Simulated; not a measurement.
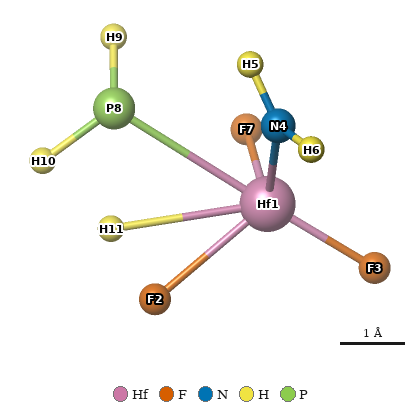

Fig. 1: The structure of run A (ball-and-stick view, seen at an oblique angle; atoms are numbered from 1 in the order of the input). Sticks mark near contacts. Bond lengths as drawn: F–Hf 1.98 to 2.33 Å, Hf–N 2.21 Å, Hf–P 2.87 Å, H–Hf 2.52 Å, H–N 1.06 Å and H–P 1.42 Å.

**Mending a geometry relaxation on HfPNH₅F₃**

System: HfPNH₅F₃.
Method of run A: RKS PBE0-D4/def2-SVP.

The run did not end well. The input holds or restrains some coordinates. Text and figures count atoms from 1; the logs count them from 0 in places.

## The input, run A
```yaml
crystal:
  periodic: [false, false, false]
  atoms:
    - { symbol: Hf, position_ang: [0.0, 0.0, 0.0] }
    - { symbol: F, position_ang: [0.0, 0.0, 2.33] }
    - { symbol: F, position_ang: [1.8671, 0.0, -0.6593] }
    - { symbol: "N", position_ang: [-1.0409, 1.8034, -0.7359] }
    - { symbol: H, position_ang: [-2.061, 1.7482, -1.0186] }
    - { symbol: H, position_ang: [-0.5204, 2.7241, -0.8065] }
    - { symbol: F, position_ang: [-0.9326, -1.6157, -0.6593] }
    - { symbol: P, position_ang: [-2.7236, 0.0087, 0.905] }
    - { symbol: H, position_ang: [-3.4925, -0.8751, 0.1024] }
    - { symbol: H, position_ang: [-2.7746, -0.4168, 2.2588] }
    - { symbol: H, position_ang: [-1.3038, 0.0042, 2.1547] }
basis:
  gaussian: { orbitals: def2-SVP }
hamiltonian:
  xc: pbe0
  dispersion: d4
relax:
  f_tol: 0.15
  max_steps: 25
  restrain:
    - { distance: [0, 7], at: 2.57, k: 30.0 }
    - { distance: [10, 1], at: 0.92, k: 30.0 }
    - { distance: [0, 1], at: 3.18, k: 30.0 }
    - { distance: [10, 7], at: 2.62, k: 30.0 }
```

Launched with:
```bash
dft run input.yaml --threads 4 --pin off --max-ram 5120MiB --backend cpu --events-out ev --progress --plain --runs-dir out
```

Hardware: 4 threads of AMD EPYC (Zen 5), 32 GiB of memory available, shared host.

## Output, shortened to warnings, some set-up lines, iterations and results (run A)
```
Error: geometry relaxation did not converge after 25 steps: max|allowed force component| = 3.08e-1 eV/Å without the restraints, 2.66e-1 eV/Å with the forces of `relax.restrain` added, the figure compared with `relax.f_tol` (threshold 1.5e-1). Raise `relax.max_steps` over both its present limit and 25, loosen `relax.f_tol`, or start from a geometry closer to equilibrium; or lower a very stiff …
[...]
mean field evaluation 1: about -20284.7758 eV, gradient 7.8e1 eV
mean field evaluation 2: about -20196.2208 eV, gradient 2.1e2 eV
mean field evaluation 4: about -20296.3707 eV, gradient 1.4e1 eV
mean field evaluation 8: about -20296.7970 eV, gradient 8.3e-1 eV
mean field evaluation 16: about -20296.7989 eV, gradient 4.7e-4 eV
[... 22 lines ...]
relax step  22: F+E_penalty+E_count = -20299.89770479 eV  Δ(F+E_penalty+E_count) = -8.110e-3 eV  max|allowed force component| = 3.395e-1 eV/Å  E_restraint = 0.00557705 eV  …
relax step  23: F+E_penalty+E_count = -20299.90656896 eV  Δ(F+E_penalty+E_count) = -8.864e-3 eV  max|allowed force component| = 3.384e-1 eV/Å  E_restraint = 0.00568087 eV  …
relax step  24: F+E_penalty+E_count = -20299.91903519 eV  Δ(F+E_penalty+E_count) = -1.247e-2 eV  max|allowed force component| = 3.367e-1 eV/Å  E_restraint = 0.00675569 eV  …
mean field evaluation 192: about -20299.7392 eV, gradient 7.8e-4 eV
relax step  25: F+E_penalty+E_count = -20299.93640236 eV  Δ(F+E_penalty+E_count) = -1.737e-2 eV  max|allowed force component| = 3.084e-1 eV/Å  E_restraint = 0.00472586 eV  …
  distance Hf 0 - P 7 = 2.5841 Å
  distance H 10 - F 1 = 0.9291 Å
  distance Hf 0 - F 1 = 3.1747 Å
  distance H 10 - P 7 = 2.6224 Å
[...]
```

Diagnose this run and give a change of the input that cures it.

The run did not converge: “geometry relaxation did not converge after 25 steps: max|allowed force component| = 3.08e-1 eV/Å without the restraints, 2.66e-1 eV/Å with the forces of `relax.restrain` added, the figure compared with `relax.f_tol` (threshold 1.5e-1). Raise `relax.max_steps` over both its present limit and 25, loosen `relax.f_tol`, or start from a geometry closer to equilibrium …” Its last values aren't those of a finished run.

A run of the same system that converges differs from this input as follows (lines with − go, lines with + come):
```diff
-    - { distance: [0, 7], at: 2.57, k: 30.0 }
-    - { distance: [10, 1], at: 0.92, k: 30.0 }
-    - { distance: [0, 1], at: 3.18, k: 30.0 }
-    - { distance: [10, 7], at: 2.62, k: 30.0 }
+    - { distance: [0, 7], at: 3.77, k: 30.0 }
+    - { distance: [10, 1], at: 2.12, k: 30.0 }
+    - { distance: [0, 1], at: 1.98, k: 30.0 }
+    - { distance: [10, 7], at: 1.42, k: 30.0 }
```

## Output, shortened to warnings, some set-up lines, iterations and results (run B)
```
[...]
mean field evaluation 1: about -20284.7758 eV, gradient 7.8e1 eV
mean field evaluation 2: about -20196.2208 eV, gradient 2.1e2 eV
mean field evaluation 4: about -20296.3707 eV, gradient 1.4e1 eV
mean field evaluation 8: about -20296.7970 eV, gradient 8.3e-1 eV
mean field evaluation 16: about -20296.7989 eV, gradient 4.7e-4 eV
[... 9 lines ...]
relax step   8: F+E_penalty+E_count = -20301.43875334 eV  Δ(F+E_penalty+E_count) = -5.190e-2 eV  max|allowed force component| = 6.382e-1 eV/Å  E_restraint = 0.01197503 eV  …
relax step   9: F+E_penalty+E_count = -20301.44916289 eV  Δ(F+E_penalty+E_count) = -1.041e-2 eV  max|allowed force component| = 7.526e-1 eV/Å  E_restraint = 0.00890921 eV  …
relax step  10: F+E_penalty+E_count = -20301.45504255 eV  Δ(F+E_penalty+E_count) = -5.880e-3 eV  max|allowed force component| = 7.783e-1 eV/Å  E_restraint = 0.01350601 eV  …
relax step  11: F+E_penalty+E_count = -20301.46008306 eV  Δ(F+E_penalty+E_count) = -5.041e-3 eV  max|allowed force component| = 7.409e-1 eV/Å  E_restraint = 0.00963069 eV  …
mean field evaluation 96: about -20301.2105 eV, gradient 2.9e-1 eV
mean field -20301.26545357 eV, -746.0577447267 hartree, gradient 1.4e-5 eV, S^2 0.000000; 1 other end points of the search recorded, 0 dependent functions left out
the calculation of the forces begins
reference -20301.26550989 eV, -746.0577467966 hartree; 33, 33 occupied and 98, 98 virtual orbitals, 1369 factors
Total energy: -20301.46013938 eV, -746.0648992983 hartree
Atom 0 at     0.177789    -0.014118    -0.109735 Å, force     0.083448     0.003745     0.717771 eV/Å
Atom 1 at     0.261151    -0.009829     1.844758 Å, force     0.164018    -0.025426    -0.740894 eV/Å
Atom 2 at     1.951102     0.245328    -0.768091 Å, force    -0.009245    -0.003455    -0.000666 eV/Å
Atom 3 at    -0.878400     1.577768    -0.746525 Å, force     0.013367     0.021826    -0.016186 eV/Å
Atom 4 at    -1.881336     1.625781    -0.913067 Å, force    -0.010801     0.000113    -0.002814 eV/Å
Atom 5 at    -0.480059     2.495680    -0.939305 Å, force    -0.007330    -0.016745     0.007257 eV/Å
Atom 6 at    -0.651941    -1.612579    -0.758263 Å, force     0.003785    -0.009116    -0.008689 eV/Å
Atom 7 at    -3.190370     0.254990     1.564386 Å, force    -0.190761     0.005601     0.000795 eV/Å
Atom 8 at    -2.891888    -0.490322     0.378236 Å, force     0.004376    -0.006466     0.002178 eV/Å
Atom 9 at    -3.553777    -0.922044     2.287850 Å, force     0.008312     0.014933    -0.021586 eV/Å
Atom 10 at    -1.844572     0.230345     2.031055 Å, force    -0.059168     0.014990     0.062835 eV/Å
Dipole moment:    -0.206716     0.264476    -0.180754 e Å
```

## The two runs side by side

```csv
quantity,run A,run B
outcome,not converged,converged
total energy (hartree),–,−746.064899
largest force (eV/Å),–,0.759
basis functions,–,131
wall time (shared host),31 s,14 s
```
